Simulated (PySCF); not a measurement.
# [BN2H6]− (SMILES N[BH2-]N) at CCSD(T)/ANO-RCC-VDZ (sfX2C)

What is the vertical singlet–triplet gap of [BN2H6]− at CCSD(T)/ANO-RCC-VDZ (sfX2C)? The job is set up through a Python script.

Program for the calculation: PySCF 2.14.0.

## Step 1: The system as given

The species is [BN2H6]− (9 atoms), meant as a singlet with charge -1. SMILES: `N[BH2-]N`. Geometry: relaxed at GFN2-xTB. This is one conformer, not always the lowest.

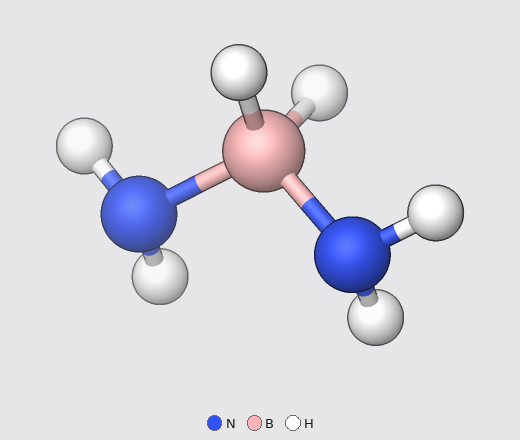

Viewed from a chosen angle; nitrogen blue, boron pink, hydrogen white.

## Step 2: A single-point energy at CCSD(T)/ANO-RCC-VDZ (sfX2C)

mol.xyz reads:

```xyz
9
BH6N2
N     -0.990090     0.622370    -0.709670
B      0.340220     0.326560     0.035840
N      0.071130    -0.691540     1.177600
H     -1.332370    -0.238940    -1.131860
H     -0.788570     1.243840    -1.489940
H      0.782890     1.364650     0.509650
H      1.216890    -0.143780    -0.784620
H     -0.259060    -1.565690     0.772080
H      0.958970    -0.917460     1.620910
```

run.py reads:

```python
from pyscf import gto, scf, cc

system = gto.M(
    atom='mol.xyz',
    max_memory=1860,
    verbose=3,
    charge=-1,
    spin=0,
    basis='ano-rcc-vdz',
)

myscf = scf.RHF(system)
myscf = myscf.x2c()
myscf.conv_tol = 1e-10
myscf.kernel()
if not myscf.converged:
    myscf = myscf.newton().run(myscf.mo_coeff, myscf.mo_occ)

mycc = cc.CCSD(myscf, frozen=3)
mycc.kernel()
e_t = mycc.ccsd_t()
energy = mycc.e_tot + e_t
print('Final energy', energy)
```

On the command line:

```console
$ OMP_NUM_THREADS=1 python run.py
```

Log:

```text
converged SCF energy = -137.109656085376
E(CCSD) = -137.4317673289188  E_corr = -0.3221112435432217
CCSD(T) correction = -0.00674917407020556
Final energy -137.43851650298896
```

Wall time 3.9 s (1 thread of Arm Neoverse V1, shared host); peak memory 0.14 GiB.

## Step 3: The triplet, same level

job.py reads:

```python
from pyscf import gto, cc

mol = gto.M(
    atom='''
N   -0.990090   0.622370  -0.709670
B    0.340220   0.326560   0.035840
N    0.071130  -0.691540   1.177600
H   -1.332370  -0.238940  -1.131860
H   -0.788570   1.243840  -1.489940
H    0.782890   1.364650   0.509650
H    1.216890  -0.143780  -0.784620
H   -0.259060  -1.565690   0.772080
H    0.958970  -0.917460   1.620910
''',
    charge=-1,
    spin=2,
    basis='ano-rcc-vdz',
    max_memory=1860,
    verbose=4,
)

hf = mol.UHF()
hf = hf.sfx2c1e()
hf.conv_tol = 1e-10
hf.kernel()
if not hf.converged:
    hf = hf.newton().run(hf.mo_coeff, hf.mo_occ)

mycc = cc.CCSD(hf, frozen=3)
mycc.kernel()
e_t = mycc.ccsd_t()
etot = mycc.e_tot + e_t
print('E(%s) = %.9f' % ('CCSD(T)', etot))
```

On the command line:

```console
$ OMP_NUM_THREADS=1 python job.py
```

Log:

```text
PySCF version 2.14.0

[INPUT] num. atoms = 9
[INPUT] num. electrons = 26
[INPUT] charge = -1
[INPUT] spin (= nelec alpha-beta = 2S) = 2
[INPUT] symmetry False subgroup None
[INPUT] Mole.unit = angstrom
[INPUT] Symbol           X                Y                Z      unit          X                Y                Z       unit  Magmom
[INPUT]  1 N     -0.990090000000   0.622370000000  -0.709670000000 AA   -1.870998938671   1.176108848146  -1.341081938820 Bohr   0.0
[INPUT]  2 B      0.340220000000   0.326560000000   0.035840000000 AA    0.642922622100   0.617108963238   0.067727784304 Bohr   0.0
[INPUT]  3 N      0.071130000000  -0.691540000000   1.177600000000 AA    0.134416219240  -1.306821204182   2.225341484288 Bohr   0.0
[INPUT]  4 H     -1.332370000000  -0.238940000000  -1.131860000000 AA   -2.517814396587  -0.451531160204  -2.138905411350 Bohr   0.0
[INPUT]  5 H     -0.788570000000   1.243840000000  -1.489940000000 AA   -1.490181330048   2.350516942779  -2.815578542034 Bohr   0.0
[INPUT]  6 H      0.782890000000   1.364650000000   0.509650000000 AA    1.479447685661   2.578814755888   0.963098919385 Bohr   0.0
[INPUT]  7 H      1.216890000000  -0.143780000000  -0.784620000000 AA    2.299588823722  -0.271704822190  -1.482716911856 Bohr   0.0
[INPUT]  8 H     -0.259060000000  -1.565690000000   0.772080000000 AA   -0.489552449830  -2.958725295970   1.459019746254 Bohr   0.0
[INPUT]  9 H      0.958970000000  -0.917460000000   1.620910000000 AA    1.812190661674  -1.733748130243   3.063075972569 Bohr   0.0

nuclear repulsion = 72.2852883132602
number of shells = 12
number of NR pGTOs = 171
number of NR cGTOs = 39
basis = ano-rcc-vdz
ecp = {}

******** <class 'pyscf.x2c.sfx2c1e.sfX2C1eUHF'> ********
method = sfX2C1eUHF
initial guess = minao
damping factor = 0
level_shift factor = 0
DIIS = <class 'pyscf.scf.diis.CDIIS'>
diis_start_cycle = 1
diis_space = 8
diis_damp = 0
SCF conv_tol = 1e-10
SCF conv_tol_grad = None
SCF max_cycles = 50
direct_scf = True
direct_scf_tol = 1e-13
number electrons alpha = 14  beta = 12

******** <class 'pyscf.x2c.sfx2c1e.SpinFreeX2CHelper'> ********
approx = 1e
xuncontract = 1
Set gradient conv threshold to 1e-05
init E= -137.179324868604
[... the frontier-level lines of each cycle are left out ...]


cycle= 1 E= -136.898482649241  delta_E= 0.281  |g|= 0.228  |ddm|= 3.29
cycle= 2 E= -136.938450329251  delta_E= -0.04  |g|= 0.108  |ddm|= 0.638
cycle= 3 E= -136.945079560233  delta_E= -0.00663  |g|= 0.0416  |ddm|=  0.2
cycle= 4 E= -136.947075247415  delta_E= -0.002  |g|= 0.0153  |ddm|= 0.158
cycle= 5 E= -136.947759091964  delta_E= -0.000684  |g|= 0.00826  |ddm|= 0.131
cycle= 6 E= -136.948079451444  delta_E= -0.00032  |g|= 0.00431  |ddm|= 0.116
cycle= 7 E= -136.948185781836  delta_E= -0.000106  |g|= 0.00236  |ddm|= 0.076
cycle= 8 E= -136.948226418271  delta_E= -4.06e-05  |g|= 0.00126  |ddm|= 0.0558
cycle= 9 E= -136.948237306115  delta_E= -1.09e-05  |g|= 0.000669  |ddm|= 0.0265
cycle= 10 E= -136.948240036794  delta_E= -2.73e-06  |g|= 0.000405  |ddm|= 0.0123
cycle= 11 E= -136.948240605649  delta_E= -5.69e-07  |g|= 0.00017  |ddm|= 0.00549
cycle= 12 E= -136.94824073008  delta_E= -1.24e-07  |g|= 6.84e-05  |ddm|= 0.0021
cycle= 13 E= -136.948240752338  delta_E= -2.23e-08  |g|= 4.37e-05  |ddm|= 0.000608
cycle= 14 E= -136.948240764085  delta_E= -1.17e-08  |g|= 5.18e-05  |ddm|= 0.000556
cycle= 15 E= -136.948240760039  delta_E= 4.05e-09  |g|= 4.65e-05  |ddm|= 0.000171
cycle= 16 E= -136.948240748948  delta_E= 1.11e-08  |g|= 1.85e-05  |ddm|= 0.000849
cycle= 17 E= -136.948240748284  delta_E= 6.65e-10  |g|= 7.14e-06  |ddm|= 0.000322
cycle= 18 E= -136.948240748382  delta_E= -9.83e-11  |g|= 3.89e-06  |ddm|= 0.000111
Extra cycle  E= -136.948240748425  delta_E= -4.34e-11  |g|= 2.95e-06  |ddm|= 3.93e-05
converged SCF energy = -136.948240748425  <S^2> = 2.03768  2S+1 = 3.0250157

******** <class 'pyscf.cc.uccsd.UCCSD'> ********
CC2 = 0
CCSD nocc = (np.int64(11), np.int64(9)), nmo = (36, 36)
frozen orbitals 3
max_cycle = 50
direct = 0
conv_tol = 1e-07
conv_tol_normt = 1e-06
diis_space = 6
diis_start_cycle = 0
diis_start_energy_diff = 1e+09
Init t2, MP2 energy = -0.318826842090451
Init E_corr(UCCSD) = -0.318826842106681
cycle = 1  E_corr(UCCSD) = -0.3274997004639  dE = -0.00867285836  norm(t1,t2) = 0.102266
cycle = 2  E_corr(UCCSD) = -0.341090092833884  dE = -0.0135903924  norm(t1,t2) = 0.044211
cycle = 3  E_corr(UCCSD) = -0.345705300397221  dE = -0.00461520756  norm(t1,t2) = 0.0258034
cycle = 4  E_corr(UCCSD) = -0.348513329796177  dE = -0.0028080294  norm(t1,t2) = 0.0123252
cycle = 5  E_corr(UCCSD) = -0.347955109546948  dE = 0.000558220249  norm(t1,t2) = 0.00537409
cycle = 6  E_corr(UCCSD) = -0.347814940648486  dE = 0.000140168898  norm(t1,t2) = 0.00182844
cycle = 7  E_corr(UCCSD) = -0.347864422913592  dE = -4.94822651e-05  norm(t1,t2) = 0.000847251
cycle = 8  E_corr(UCCSD) = -0.347862349933612  dE = 2.07297998e-06  norm(t1,t2) = 0.00030626
cycle = 9  E_corr(UCCSD) = -0.347858018333529  dE = 4.33160008e-06  norm(t1,t2) = 0.000139632
cycle = 10  E_corr(UCCSD) = -0.347860099580461  dE = -2.08124693e-06  norm(t1,t2) = 6.79879e-05
cycle = 11  E_corr(UCCSD) = -0.347860676697478  dE = -5.77117017e-07  norm(t1,t2) = 3.35663e-05
cycle = 12  E_corr(UCCSD) = -0.347861214404352  dE = -5.37706874e-07  norm(t1,t2) = 2.01579e-05
cycle = 13  E_corr(UCCSD) = -0.347860767182407  dE = 4.47221945e-07  norm(t1,t2) = 1.11879e-05
cycle = 14  E_corr(UCCSD) = -0.347860414292466  dE = 3.52889941e-07  norm(t1,t2) = 6.21192e-06
cycle = 15  E_corr(UCCSD) = -0.347860310162347  dE = 1.04130119e-07  norm(t1,t2) = 4.75336e-06
cycle = 16  E_corr(UCCSD) = -0.347860304452095  dE = 5.71025172e-09  norm(t1,t2) = 4.02235e-06
cycle = 17  E_corr(UCCSD) = -0.347860408395793  dE = -1.03943698e-07  norm(t1,t2) = 3.69337e-06
cycle = 18  E_corr(UCCSD) = -0.34786043416967  dE = -2.57738768e-08  norm(t1,t2) = 3.24508e-06
cycle = 19  E_corr(UCCSD) = -0.347860358329402  dE = 7.58402684e-08  norm(t1,t2) = 2.31605e-06
cycle = 20  E_corr(UCCSD) = -0.347860310580046  dE = 4.77493556e-08  norm(t1,t2) = 1.14588e-06
cycle = 21  E_corr(UCCSD) = -0.347860317362516  dE = -6.78247014e-09  norm(t1,t2) = 6.10483e-07
UCCSD converged
E(UCCSD) = -137.2961010657878  E_corr = -0.3478603173625164
UCCSD(T) correction = -0.0131348807554783
E(CCSD(T)) = -137.309235947
```

Wall time 9.3 s (1 thread of Arm Neoverse V1, shared host); peak memory 0.19 GiB.

## Step 4: Results

Level: CCSD(T)/ANO-RCC-VDZ (sfX2C), 3 core orbitals frozen.

| quantity | value |
| --- | --- |
| singlet: total energy | -137.43852 Eh |
| singlet: HOMO energy (Hartree–Fock orbitals) | -3.24 eV |
| singlet: LUMO energy (Hartree–Fock orbitals) | 6.96 eV |
| singlet: HOMO–LUMO gap (to an unbound level, set by the basis) | 10.20 eV |
| singlet: correlation energy (3 core orbitals frozen) | -328.9 mEh |
| singlet: (T) correction | -6.75 mEh |
| singlet: T1 diagnostic | 0.011 |
| triplet: total energy | -137.30924 Eh |
| triplet: HOMO energy (Hartree–Fock orbitals) (highest over α and β) | 2.06 eV |
| triplet: LUMO energy (Hartree–Fock orbitals) (lowest over α and β) | 3.52 eV |
| triplet: correlation energy (3 core orbitals frozen) | -361.0 mEh |
| triplet: (T) correction | -13.13 mEh |
| triplet: ⟨S²⟩ of the reference determinant | 2.038 |
| triplet: T1 diagnostic | 0.021 |
| vertical energy of the triplet above the singlet | 3.518 eV |

**Reading.** At this shape the triplet lies 3.52 eV (81 kcal/mol) above the singlet. For an anion a state so high probably lies above electron detachment. The triples (singlet) make up 2.1 % of the correlation energy. The triples (triplet) make up 3.6 % of the correlation energy. The HOMO (triplet) lies at positive energy, 2.06 eV: the electron is unbound at this level or held by a compact basis; values depend on the basis.
